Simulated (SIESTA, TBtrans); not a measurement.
# 21 atomic layers of Ge(001), Ge-terminated, between Pt(100) leads (relaxed at zero bias, lead layers held): electron transport, part 2 of 3

A study of how the conductance of 21 atomic layers of Ge(001), Ge-terminated, between Pt(100) leads (relaxed at zero bias, lead layers held) changes with the level of theory. The current runs along the third cell vector; the first and last atoms are layers of the leads.

SIESTA 5.4.2 and TBtrans 5.4.2; PBE, numerical atomic orbitals (DZP), PseudoDojo norm-conserving files converted to PSML; other levels are named step by step (the session's first sound run).

So far. Step 2 (Relaxing the channel): The path lists 8 of the run's 9 geometries; the energy of the last one is missing from the table. From the first geometry to the last the energy changes by -0.440 eV. Step 3 (The electrode): SIESTA lists orbital radii in bohr. The longest on the lead's atoms, 6.39 bohr, is 3.38 Å, so two such orbitals overlap up to 6.77 Å; the nearest atoms of layers two apart are 10.12 Å apart. The projectors of the pseudopotentials let the Hamiltonian reach a little farther than the overlap.

### Step 4. The junction at zero bias, case PBE, DZP, periodic

This step: PBE, numerical atomic orbitals (DZP), PseudoDojo norm-conserving files converted to PSML; periodic run of the junction (SIESTA 5.4.2).

System of this step: 21 atomic layers of Ge(001), Ge-terminated, between Pt(100) leads as built, then relaxed. The cell holds 47 atoms: 26 Pt and 21 Ge. Cell: a = 3.970 Å, b = 3.970 Å, c = 56.756 Å, α = 90.0°, β = 90.0°, γ = 90.0°. Regions: left electrode layer, 8 atoms (8 Pt); scattering region, 31 atoms (10 Pt and 21 Ge); right electrode layer, 8 atoms (8 Pt). The structure's axis is c.

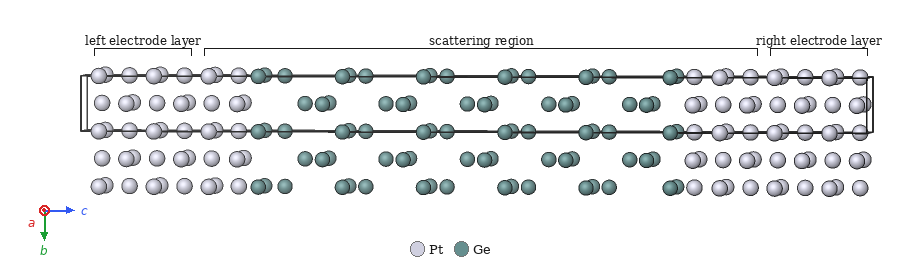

The cell of this step (platinum light grey, germanium teal). 1×2×1 cells are drawn. Some periodic images of atoms are drawn too.

The junction runs as a periodic cell, and its Hamiltonian is saved for the transmission.

Contents of DEV.fdf:

```
SystemLabel DEV
NumberOfAtoms 47
NumberOfSpecies 2
%block ChemicalSpeciesLabel
  1 78 Pt
  2 32 Ge
%endblock ChemicalSpeciesLabel
LatticeConstant 1.0 Ang
%block LatticeVectors
  3.970000 0.000000 0.000000
  0.000000 3.970000 0.000000
  0.000000 0.000000 56.756095
%endblock LatticeVectors
AtomicCoordinatesFormat Ang
%block AtomicCoordinatesAndAtomicSpecies
  0.000000 0.000000 0.992500 1
  1.985000 1.985000 0.992500 1
  1.985000 0.000000 2.977500 1
  0.000000 1.985000 2.977500 1
  0.000000 0.000000 4.962500 1
  1.985000 1.985000 4.962500 1
  1.985000 0.000000 6.947500 1
  0.000000 1.985000 6.947500 1
  0.000000 -0.000000 8.927372 1
  1.985000 1.985000 8.911133 1
  1.984999 0.000000 10.867769 1
  -0.000000 1.985000 10.979702 1
  0.000001 -0.000002 12.507292 2
  1.985000 0.000001 14.208202 2
  1.985000 1.985001 15.659878 2
  -0.000001 1.984998 17.142904 2
  0.000002 -0.000000 18.585892 2
  1.985001 0.000001 20.046103 2
  1.985001 1.985000 21.502864 2
  -0.000000 1.985000 22.972068 2
  0.000000 -0.000001 24.442028 2
  1.985000 -0.000001 25.914105 2
  1.985000 1.984999 27.385910 2
  -0.000000 1.985000 28.857834 2
  -0.000001 0.000000 30.329918 2
  1.985000 -0.000000 31.799969 2
  1.984999 1.984998 33.269217 2
  -0.000000 1.985000 34.726056 2
  0.000001 -0.000002 36.187229 2
  1.985000 0.000001 37.629713 2
  1.985001 1.984999 39.112654 2
  0.000001 1.985000 40.559457 2
  0.000001 -0.000000 42.269438 2
  1.985000 0.000000 43.789538 1
  0.000000 1.985000 43.899856 1
  0.000001 -0.000000 45.848564 1
  1.985000 1.985000 45.862184 1
  1.985001 -0.000001 47.847798 1
  0.000001 1.985000 47.827748 1
  0.000000 0.000000 49.808595 1
  1.985000 1.985000 49.808595 1
  1.985000 0.000000 51.793595 1
  0.000000 1.985000 51.793595 1
  0.000000 0.000000 53.778595 1
  1.985000 1.985000 53.778595 1
  1.985000 0.000000 55.763595 1
  0.000000 1.985000 55.763595 1
%endblock AtomicCoordinatesAndAtomicSpecies
XC.Functional GGA
XC.Authors PBE
PAO.BasisSize DZP
PAO.EnergyShift 0.01 Ry
PAO.SplitNorm 0.15
Mesh.Cutoff 300 Ry
ElectronicTemperature 300 K
Spin non-polarized
MaxSCFIterations 200
SCF.MustConverge true
SCF.DM.Tolerance 0.0001
SCF.H.Tolerance 0.001 eV
SCF.Mixer.Method Pulay
SCF.Mixer.Weight 0.05
SCF.Mixer.History 10
WriteMullikenPop 1
%block kgrid.MonkhorstPack
  6 0 0 0.0
  0 6 0 0.0
  0 0 2 0.0
%endblock kgrid.MonkhorstPack
%block TS.Elecs
  Left
  Right
%endblock TS.Elecs
%block TS.Elec.Left
  HS ELEC.TSHS
  DM-init bulk
  chemical-potential Left
  semi-inf-direction -A3
  electrode-position 1
  bulk true
  Eta 0.0001 eV
  Out-of-core true
  tbt.Out-of-core false
%endblock TS.Elec.Left
%block TS.Elec.Right
  HS ELEC.TSHS
  DM-init bulk
  chemical-potential Right
  semi-inf-direction +A3
  electrode-position end -1
  bulk true
  Eta 0.0001 eV
  Out-of-core true
  tbt.Out-of-core false
%endblock TS.Elec.Right
%block TS.ChemPots
  Left
  Right
%endblock TS.ChemPots
%block TS.ChemPot.Left
  mu V/2
  contour.eq
    begin
      C-Left
      T-Left
    end
%endblock TS.ChemPot.Left
%block TS.Contour.C-Left
  part circle
  from -120.0 eV + V/2 to -10 kT + V/2
  points 40
  method g-legendre
%endblock TS.Contour.C-Left
%block TS.Contour.T-Left
  part tail
  from prev to inf
  points 10
  method g-fermi
%endblock TS.Contour.T-Left
%block TS.ChemPot.Right
  mu -V/2
  contour.eq
    begin
      C-Right
      T-Right
    end
%endblock TS.ChemPot.Right
%block TS.Contour.C-Right
  part circle
  from -120.0 eV - V/2 to -10 kT - V/2
  points 40
  method g-legendre
%endblock TS.Contour.C-Right
%block TS.Contour.T-Right
  part tail
  from prev to inf
  points 10
  method g-fermi
%endblock TS.Contour.T-Right
TS.Elecs.Neglect.Principal true
TS.Contours.Eq.Pole 2.5 eV
%block TS.Contours.nEq
  neq
%endblock TS.Contours.nEq
%block TS.Contour.nEq.neq
  part line
  from -|V|/2 - 5 kT to |V|/2 + 5 kT
  delta 0.02 eV
  method mid-rule
%endblock TS.Contour.nEq.neq
Diag.ParallelOverK true
SaveElectrostaticPotential true
DM.UseSaveDM true
SolutionMethod diagon
TS.HS.Save true
```

Run with:

```
$ OMP_NUM_THREADS=1 mpirun -n 4 siesta DEV.fdf > periodic.scf0.out
```

Log:

```text
[set-up: chosen lines alone; mixer, timer, moment and ruler lines and repeats of a warning are left out throughout]
                           *  WELCOME TO SIESTA  *
reinit: Reading from file DEV.fdf
reinit: System Label: DEV
Semicore shell(s) with  8 electrons included in the valence for Pt
Semicore shell(s) with 10 electrons included in the valence for Ge
# WARNING: This information might be incomplete!
siesta: System type = bulk
initatomlists: Number of atoms, orbitals, and projectors:     47   872  1210
redata: Spin configuration                          = none
redata: Mesh Cutoff                                 =   300.0000 Ry
redata: Max. number of SCF Iter                     =      200
Total number of electrons:   762.000000
siesta: k-grid: Number of k-points = 46
Attempting to read DM from file... Failed...
InitMesh: MESH = 48 x 48 x 600 = 1382400
InitMesh: Mesh cutoff (required, used) =   300.000   308.873 Ry
[...]
iscf     Eharris(eV)        E_KS(eV)     FreeEng(eV)     dDmax    Ef(eV) dHmax(eV)
   scf:    1   -83681.149334  -123492.446866  -123492.546907  0.989540 -0.367753**********
   scf:    2  7511074.140094  2267345.683453  2267345.659675 98.863771-10.575327**********
   scf:    3  -436918.254427  -132221.525174  -132221.610037 98.949797 -2.720405880.193835
   scf:    4  -142588.486808  -138619.446706  -138619.535749  0.530249 -2.718225586.281498
   scf:    5  -140683.586331  -141128.263396  -141128.363199  0.482714 -2.492447416.870185
   scf:    6  -141733.725769  -143089.046006  -143089.130669  0.495650 -2.023239128.289434
   scf:    7  -141504.983884  -142904.187317  -142904.293951  0.336719 -2.367953197.832145
   scf:    8  -143207.140129  -143180.484103  -143180.608796  0.211994 -2.311455121.555489
   scf:    9  -140856.640039  -142704.682927  -142704.767736  0.370739 -1.853278239.994882
   scf:   10  -143057.217801  -142888.984093  -142889.071851  0.063362 -1.944303203.162600
   scf:   11  -143319.263966  -143124.713048  -143124.815646  0.127468 -2.100008146.969908
   scf:   12  -143181.419135  -143347.309733  -143347.449511  0.256902 -2.458649 32.575056
   scf:   13  -143166.440298  -143326.927414  -143327.058296  0.196091 -2.592212 60.981390
   scf:   14  -143269.629068  -143359.806232  -143359.947902  0.161025 -2.584712 29.031626
   scf:   15  -143376.840058  -143370.606330  -143370.754004  0.084443 -2.653847 26.100618
   scf:   16  -143334.262550  -143358.657914  -143358.800867  0.084404 -2.837297 37.276645
   scf:   17  -143385.974518  -143379.200418  -143379.358848  0.078008 -2.952900 10.660030
   scf:   18  -143381.632158  -143380.801271  -143380.960806  0.014233 -2.953683  5.576874
   scf:   19  -143381.307069  -143381.164948  -143381.324537  0.011173 -2.944472  2.473796
   scf:   20  -143381.169646  -143381.242528  -143381.403390  0.012844 -2.973166  1.421236
   scf:   21  -143381.257530  -143381.259757  -143381.420509  0.003044 -2.970146  0.897709
   scf:   22  -143381.259587  -143381.263426  -143381.424453  0.002702 -2.974574  0.672136
   scf:   23  -143381.259884  -143381.263959  -143381.425337  0.002319 -2.980154  0.542486
   scf:   24  -143381.282504  -143381.277228  -143381.438628  0.004993 -2.974142  0.273262
   scf:   25  -143381.277476  -143381.277917  -143381.439430  0.001113 -2.975842  0.217680
   scf:   26  -143381.278345  -143381.279147  -143381.440647  0.002332 -2.974007  0.317267
   scf:   27  -143381.280900  -143381.280207  -143381.441779  0.002001 -2.975273  0.300234
   scf:   28  -143381.281436  -143381.281317  -143381.443041  0.002021 -2.977682  0.070170
   scf:   29  -143381.281006  -143381.281323  -143381.443104  0.000644 -2.978933  0.086699
   scf:   30  -143381.281346  -143381.281434  -143381.443212  0.000631 -2.978485  0.053914
   scf:   31  -143381.281577  -143381.281525  -143381.443333  0.000740 -2.978794  0.035382
   scf:   32  -143381.281273  -143381.281496  -143381.443297  0.000445 -2.978599  0.043080
   scf:   33  -143381.281547  -143381.281582  -143381.443394  0.000443 -2.978546  0.041536
   scf:   34  -143381.281624  -143381.281623  -143381.443429  0.000236 -2.978284  0.018772
   scf:   35  -143381.281652  -143381.281640  -143381.443442  0.000152 -2.978120  0.009392
   scf:   36  -143381.281634  -143381.281639  -143381.443443  0.000058 -2.978034  0.016385
   scf:   37  -143381.281635  -143381.281637  -143381.443444  0.000039 -2.978036  0.012195
   scf:   38  -143381.281630  -143381.281634  -143381.443446  0.000075 -2.978138  0.014868
   scf:   39  -143381.281635  -143381.281635  -143381.443453  0.000152 -2.978142  0.017511
   scf:   40  -143381.281624  -143381.281632  -143381.443452  0.000069 -2.978112  0.017222
   scf:   41  -143381.281627  -143381.281631  -143381.443460  0.000144 -2.978212  0.008947
   scf:   42  -143381.281630  -143381.281631  -143381.443460  0.000036 -2.978218  0.007502
   scf:   43  -143381.281638  -143381.281635  -143381.443461  0.000055 -2.978156  0.005032
   scf:   44  -143381.281636  -143381.281636  -143381.443461  0.000043 -2.978126  0.003084
   scf:   45  -143381.281638  -143381.281637  -143381.443462  0.000073 -2.978074  0.003162
   scf:   46  -143381.281638  -143381.281638  -143381.443463  0.000073 -2.978044  0.002002
   scf:   47  -143381.281637  -143381.281638  -143381.443463  0.000030 -2.978026  0.001379
   scf:   48  -143381.281637  -143381.281637  -143381.443463  0.000007 -2.978024  0.001332
   scf:   49  -143381.281635  -143381.281636  -143381.443463  0.000012 -2.978017  0.001822
   scf:   50  -143381.281635  -143381.281636  -143381.443463  0.000016 -2.977997  0.001487
   scf:   51  -143381.281635  -143381.281636  -143381.443463  0.000015 -2.977983  0.000421
SCF Convergence by DM+H criterion
max |DM_out - DM_in|         :     0.0000151865
max |H_out - H_in|      (eV) :     0.0004210660
SCF cycle converged after 51 iterations
[...]
siesta: E_KS(eV) =          -143381.2816
[...]
Max    0.632773    constrained
[...]
siesta: Final energy (eV):
siesta:  Band Struct. =  -22104.078420
siesta:       Kinetic =   64729.371048
siesta:       Hartree =  431175.653580
siesta:         Edftu =       0.000000
siesta:       Eso     =       0.000000
siesta:    Ext. field =       0.000000
siesta:         Exch. =  -27608.870314
siesta:         Corr. =   -1677.151280
siesta:     Bulk bias =       0.000000
siesta:   Exch.-corr. =  -29286.021594
siesta:  Ion-electron = -928806.222867
siesta:       Ion-ion =  318805.938197
siesta:       Ekinion =       0.000000
siesta: D3 dispersion =       0.000000
siesta:         Total = -143381.281636
siesta:         Fermi =      -2.977983
[...]
WARNING: BASIS_ENTHALPY and BASIS_HARRIS_ENTHALPY files are deprecated. They will be removed in future releases.
[...]
Job completed
Job completed
```

Run time: 28 min. Hardware: 4 MPI ranks of Arm Neoverse V1, shared host; peak memory 2 GiB.

This step gave:

```yaml
free_energy: -143381.4435 eV
fermi_energy: -2.978 eV
orbitals: 872
lead_step: -0.004791 eV
```

This run is periodic; the leads' self-energies come in only at the next step. Counted from each run's Fermi level, the end layer's on-site energies lie 0.0048 eV from those of the bulk electrode, a small step on average. The largest force on an atom between the electrode layers is 0.63 eV/Å.

### Step 5. Transmission at zero bias, case PBE, DZP, periodic

This step: PBE, numerical atomic orbitals (DZP), PseudoDojo norm-conserving files converted to PSML; Hamiltonian of the periodic cell between leads' self-energies (TBtrans 5.4.2).

With the Hamiltonian fixed, the transmission follows on an energy grid along the real axis; no further self-consistency is needed.

Contents of TBT.fdf:

```
TS.Voltage 0 eV
TBT.HS DEV.TSHS
%block TBT.k
  8 0 0 0.0
  0 8 0 0.0
  0 0 1 0.0
%endblock TBT.k
%block TBT.Contour.line
  from -1.02 eV to 1.02 eV
  delta 0.04 eV
  method mid-rule
%endblock TBT.Contour.line
TBT.T.Bulk true
TBT.DOS.Gf true
TBT.T.Eig 3
TBT.Elecs.Eta 0.0001 eV
%include DEV.fdf
```

Run with:

```
$ OMP_NUM_THREADS=1 mpirun -n 4 tbtrans TBT.fdf > periodic.tbt0.out
```

Log:

```text
[set-up: chosen lines alone; mixer, timer, moment and ruler lines and repeats of a warning are left out throughout]
                           *  WELCOME TO TBtrans  *
reinit: Reading from file TBT.fdf
reinit: System Label: DEV
tbt: Number of transport k-points = 34
tbt: Electronic temperature (reference)             =  300.0000 K
tbt: No applied bias
tbt:           >> Electrodes <<
tbt: >> Left
tbt:   Chemical shift                               =    0.000000 eV
tbt:   Electronic temperature                       =  300.000000 K
tbt:   Electrode self-energy imaginary Eta          =  0.1000E-03 eV
tbt: >> Right
tbt:   Chemical shift                               =    0.000000 eV
tbt:   Electronic temperature                       =  300.000000 K
tbt:   Electrode self-energy imaginary Eta          =  0.1000E-03 eV
ts:              >> TBtrans contour <<
 Left principal cell is perfect!
 Right principal cell is perfect!
Region (31): [A]-device
  [ 9 -- 39 ]
  [ 1 -- 8 ]
  [ 9 -- 14 ]
  [ 40 -- 47 ]
  [ 33 -- 39 ]
Region (7): [TRI] device region
tbt: [memory] sum of electrode and sparse: 19.437 MB
tbt: Estimated file size of DEV.TBT.nc: 5.817 MB
[...]
Currents (ensure entire Fermi function window):
Left -> Right, V [V] / I [A]:  0.00000     V /  0.00000     A
Left -> Right, V [V] / P [W]:  0.00000     V /  0.00000     W
```

Wall time 2.9 min (4 MPI ranks); peak memory 0.26 GiB.

Numbers from this step:

```
transmission at the Fermi level : 0.05606
open channels of the lead       : 4.058
conductance                     : 0.04454 G₀
conductance per area            : 2.19e13 S/m²
```

One spin. The transmission by energy, zero at the Fermi level:

| energy (eV) | transmission |
| --- | --- |
| -1.000 | 0.249 |
| -0.800 | 0.118 |
| -0.680 | 0.192 |
| -0.600 | 0.150 |
| -0.400 | 0.0394 |
| -0.200 | 0.0251 |
| 0.000 | 0.0561 |
| 0.200 | 0.0264 |
| 0.400 | 0.0730 |
| 0.600 | 0.162 |
| 0.800 | 0.170 |
| 1.000 | 0.276 |

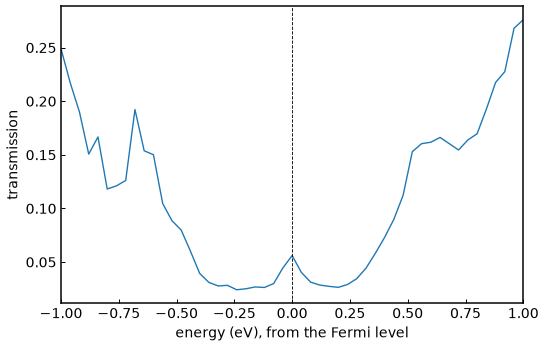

Transmission against energy.

At the mean Fermi level; k in fractions of b1, b2. Transmission by k:

```csv
k1,k2,weight,t
-0.375,0,0.03125,0.01926
-0.25,0,0.03125,0.01798
-0.125,0,0.03125,0.2111
0,0,0.01562,2.105
0.5,0,0.01562,0.02712
-0.375,0.125,0.03125,7.94e-5
-0.25,0.125,0.03125,8.54e-4
-0.125,0.125,0.03125,0.1129
0,0.125,0.03125,0.1988
0.125,0.125,0.03125,0.1129
0.25,0.125,0.03125,8.54e-4
0.375,0.125,0.03125,7.94e-5
0.5,0.125,0.03125,1.64e-5
-0.375,0.25,0.03125,3.01e-7
-0.25,0.25,0.03125,2.80e-5
-0.125,0.25,0.03125,8.66e-4
0,0.25,0.03125,0.01819
0.125,0.25,0.03125,8.66e-4
0.25,0.25,0.03125,2.80e-5
0.375,0.25,0.03125,3.01e-7
0.5,0.25,0.03125,1.92e-7
-0.375,0.375,0.03125,7.44e-6
-0.25,0.375,0.03125,2.95e-7
-0.125,0.375,0.03125,7.96e-5
0,0.375,0.03125,0.01941
0.125,0.375,0.03125,7.96e-5
0.25,0.375,0.03125,2.95e-7
0.375,0.375,0.03125,7.44e-6
0.5,0.375,0.03125,3.50e-12
-0.375,0.5,0.03125,3.07e-12
-0.25,0.5,0.03125,1.94e-7
-0.125,0.5,0.03125,1.70e-5
0,0.5,0.01562,0.02714
0.5,0.5,0.01562,1.35e-10
```

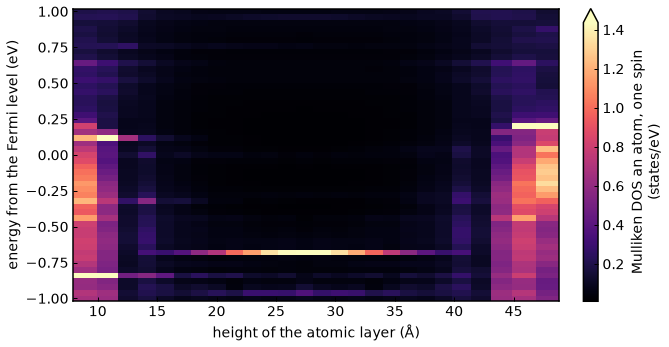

Mulliken DOS an atom, one spin over height of the atomic layer and energy from the Fermi level.

One spin. Open channels of the lead against energy, zero at the Fermi level:

```
energy (eV)  open channels of the lead
     -1.000                       4.00
     -0.920                       3.87
     -0.800                       3.62
     -0.720                       4.18
     -0.600                       4.18
     -0.520                       4.06
     -0.400                       4.75
     -0.320                       4.43
     -0.200                       5.18
     -0.120                       5.12
      0.000                       4.06
      0.120                       3.17
      0.200                       2.20
      0.320                       2.14
      0.400                       2.14
      0.480                       1.64
      0.600                       1.64
      0.720                       1.64
      0.800                       1.76
      0.880                       1.89
      1.000                       1.77
```

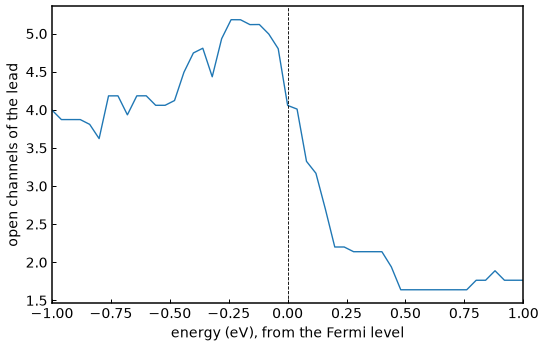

Open channels of the lead, plotted against energy.

One spin; device region. The density of states, device by energy, zero at the Fermi level; read off at these points:

| energy (eV) | density of states, device (states/eV) |
| --- | --- |
| -1.000 | 8.19 |
| -0.960 | 11.1 |
| -0.840 | 16.7 |
| -0.680 | 22.7 |
| -0.520 | 8.27 |
| -0.400 | 8.84 |
| -0.320 | 11.4 |
| -0.240 | 10.3 |
| -0.080 | 8.75 |
| 0.000 | 8.28 |
| 0.080 | 6.43 |
| 0.200 | 10.8 |
| 0.240 | 3.88 |
| 0.400 | 3.00 |
| 0.520 | 3.86 |
| 0.680 | 2.80 |
| 0.840 | 2.78 |
| 1.000 | 3.78 |

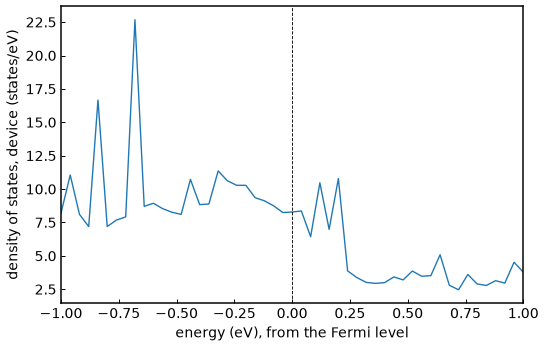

Density of states, device, plotted against energy.

The eigenchannel transmission by energy, zero at the Fermi level:

```csv
energy (eV),channel 1,channel 2,channel 3
-1.000,0.153,0.0781,0.0178
-0.920,0.122,0.0606,0.00720
-0.800,0.0924,0.0213,0.00450
-0.720,0.103,0.0172,0.00634
-0.600,0.102,0.0373,0.0106
-0.520,0.0568,0.0204,0.0115
-0.400,0.0265,0.00890,0.00408
-0.320,0.0219,0.00430,0.00155
-0.200,0.0218,0.00215,0.00110
-0.120,0.0222,0.00247,0.00162
0.000,0.0345,0.0113,0.0103
0.120,0.0268,0.00142,2.9e-4
0.200,0.0246,0.00179,8.2e-5
0.320,0.0404,0.00404,2.0e-5
0.400,0.0642,0.00881,5.6e-6
0.480,0.0882,0.0240,4.1e-7
0.600,0.101,0.0612,1.2e-6
0.720,0.104,0.0509,4.0e-6
0.800,0.125,0.0443,1.1e-5
0.880,0.159,0.0589,3.7e-5
1.000,0.215,0.0606,4.9e-4
```

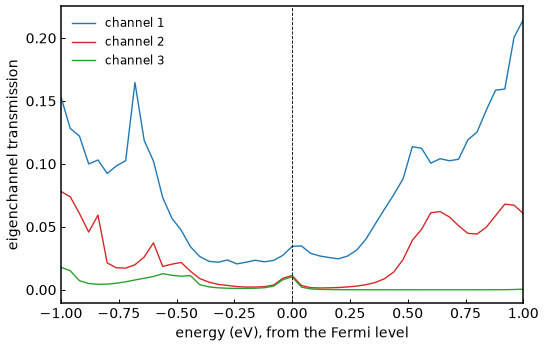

Eigenchannel transmission, plotted against energy.

The conductance is 0.0445 G0. That is a thermal mean; T at the Fermi level itself gives 0.0561 G0, and T(E) is not smooth near it. The largest eigenchannels at the Fermi level pass 0.034, 0.011 and 0.010 (means over the transverse mesh). A single transverse k-point gives 59 % of T at the Fermi level, so the value hangs on the mesh. By hand: With G0 = 2e²/h = 77.48 µS, G = 0.0445 × 77.48 µS = 3.45 µS, a resistance of 290 kΩ a cell. Per area that is a resistance of 0.0457 Ω µm². The largest transmission lies at normal incidence, 2.1.

### Step 6. Self-consistent junction, 0 V, case basis SZP

This step: PBE, numerical atomic orbitals (SZP), PseudoDojo norm-conserving files converted to PSML; periodic run of the junction (SIESTA 5.4.2).

Changed here: basis SZP. A smaller basis is cheaper as a rule and a larger one more complete; the conductance shows what that is worth. The electrode was run again at this level first.

Edit DEV.fdf of step 4 so:

```diff
@@ -65,3 +65,3 @@
 XC.Authors PBE
-PAO.BasisSize DZP
+PAO.BasisSize SZP
 PAO.EnergyShift 0.01 Ry
```

Run with:

```
$ OMP_NUM_THREADS=1 mpirun -n 4 siesta DEV.fdf > szp.scf0.out
```

Log:

```text
[...]
initatomlists: Number of atoms, orbitals, and projectors:     47   632  1210
siesta: k-grid: Number of k-points = 46
Attempting to read DM from file... Failed...
InitMesh: MESH = 48 x 48 x 600 = 1382400
[...]
iscf     Eharris(eV)        E_KS(eV)     FreeEng(eV)     dDmax    Ef(eV) dHmax(eV)
[...]
scf:   46  -143371.287444  -143371.287443  -143371.449141  0.000042 -3.060744  0.003323
   scf:   47  -143371.287442  -143371.287443  -143371.449141  0.000024 -3.060702  0.002102
   scf:   48  -143371.287443  -143371.287443  -143371.449141  0.000007 -3.060718  0.001285
   scf:   49  -143371.287441  -143371.287442  -143371.449141  0.000008 -3.060705  0.000852
[...]
SCF Convergence by DM+H criterion
max |DM_out - DM_in|         :     0.0000077697
max |H_out - H_in|      (eV) :     0.0008518513
SCF cycle converged after 49 iterations
siesta:         Total = -143371.287442
siesta:         Fermi =      -3.060705
Job completed
```

Elapsed: 12 min, on 4 MPI ranks; peak memory 1.6 GiB.

Numbers from this step:

* free energy: -143371.4491 eV
* Fermi energy: -3.061 eV
* orbitals: 632
* lead step: -0.008494 eV

Counted from each run's Fermi level, the end layer's on-site energies lie 0.0085 eV from those of the bulk electrode, a small step on average. The largest force on an atom between the electrode layers is 0.68 eV/Å.

(Part 2 of 3 ends here.)

[Logs are printed without paths, hosts, clocks, repeated set-up lines and the standing remarks that a program may print on its own settings, such as how far it seeks lower states.]

[Hosts, paths, dates, database ids (printed as entryN), source tags and the programs' standing remarks are cut or masked in the printed files.]

[The hand estimate by Mott's formula is printed only where it lies within 25 % of the full integral.]
